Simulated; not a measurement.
CH₇HfNO₃

Input

```
basis:
  gaussian: {orbitals: def2-SVPD}
crystal:
  periodic: [false, false, false]
  atoms:
    - {symbol: C, position_ang: [0.843057, -1.389319, 1.044842]}
    - {symbol: Hf, position_ang: [-0.613559, 0.796329, -0.692587]}
    - {symbol: N, position_ang: [0.810873, -0.555325, -0.132849]}
    - {symbol: O, position_ang: [-2.166249, -0.143217, -1.379977]}
    - {symbol: O, position_ang: [0.214349, 1.857800, -2.084188]}
    - {symbol: O, position_ang: [-1.138442, 1.764269, 0.901281]}
    - {symbol: H, position_ang: [-0.029293, -1.179678, 1.686868]}
    - {symbol: H, position_ang: [0.808516, -2.471865, 0.814328]}
    - {symbol: H, position_ang: [1.737891, -1.216498, 1.673376]}
    - {symbol: H, position_ang: [1.617513, -0.721955, -0.730927]}
    - {symbol: H, position_ang: [-2.763213, -0.830733, -1.664536]}
    - {symbol: H, position_ang: [0.389721, 2.484346, -2.781937]}
    - {symbol: H, position_ang: [-1.549905, 2.286244, 1.584690]}
output: {forces: true, orbitals: {seedname: orbitals}}
hamiltonian: {xc: pbe0}
```

Run with:

```sh
dft run input.yaml --threads 2 --pin off --max-ram 6090MiB --events-out events.jsonl --progress --plain --runs-dir runs
```

Geometry: PBE0-D4/def2-SVP; core potentials replace the inner electrons of Hf.

Method: isolated molecule in a Gaussian basis; Kohn-Sham density functional theory, functional PBE0.

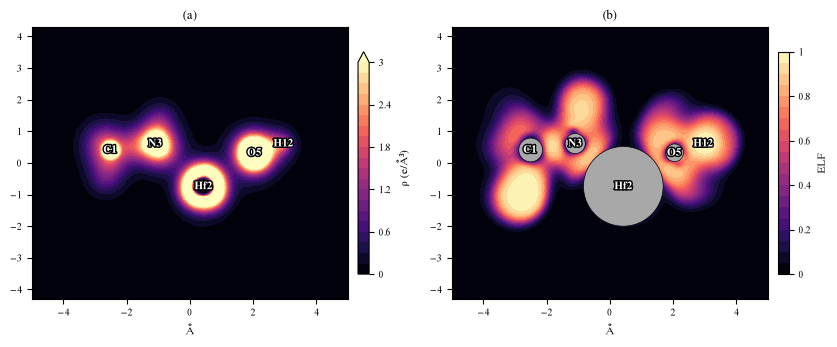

Figure 1. (a) electron density; (b) electron localisation function on the plane of atoms Hf2, O5 and H12. Grey discs cover the atomic cores in the ELF map.

### Describe what can be read from this map.

- Atoms in the plane: C, Hf, N, O and H.
- C–N (1.44 Å): ρ is about 1.9 e/Å³ halfway; the ELF peaks at about 0.95 between the atoms, as expected for a shared electron pair.
- Hf–O (1.94 Å): the density is about 0.82 e/Å³ at the midpoint; the ELF peaks at about 0.80 in the valence shell of O, 0.6 Å from its nucleus, and drops to about 0.15 between the two atoms.
- Hf–N (2.04 Å): the density is about 0.8 e/Å³ at the midpoint; the ELF peaks at about 0.90 in the valence shell of N, 0.6 Å from its nucleus, and is about 0.25 at the midpoint.
- O–H (0.95 Å): the density is about 3.7 e/Å³ at the midpoint; the ELF climbs to about 1 towards the hydrogen, as it does in any bond to H; an ordinary covalent bond to hydrogen.

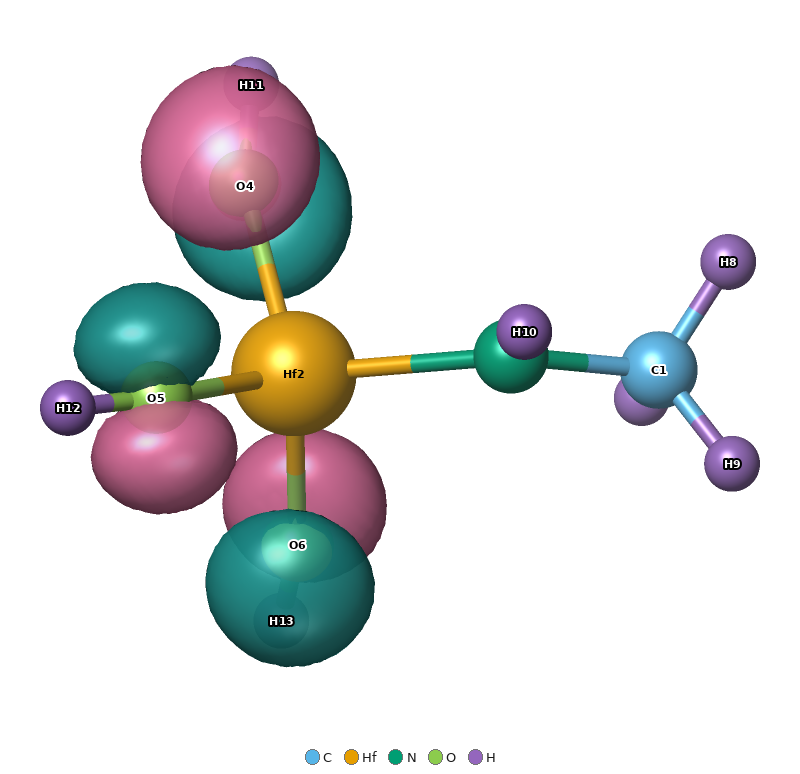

Figure 2. The HOMO−1 at ±0.15 Å⁻³ᐟ² (teal and pink are the two phases), seen from one side.

### Where does this orbital lie, and at what energy?

Its weight (Hirshfeld) is mainly on O4 (about 40 %), O6 (about 30 %) and O5 (about 15 %); largely a combination of lone pairs on O4, O6 and O5. Its energy is −8.59 eV.

The run behind this (13 atoms in its input) took 13 s on 2 threads of Intel Xeon Platinum 8259CL (Skylake/Cascade Lake). The host was shared, so the time is rough. The program was a development build.
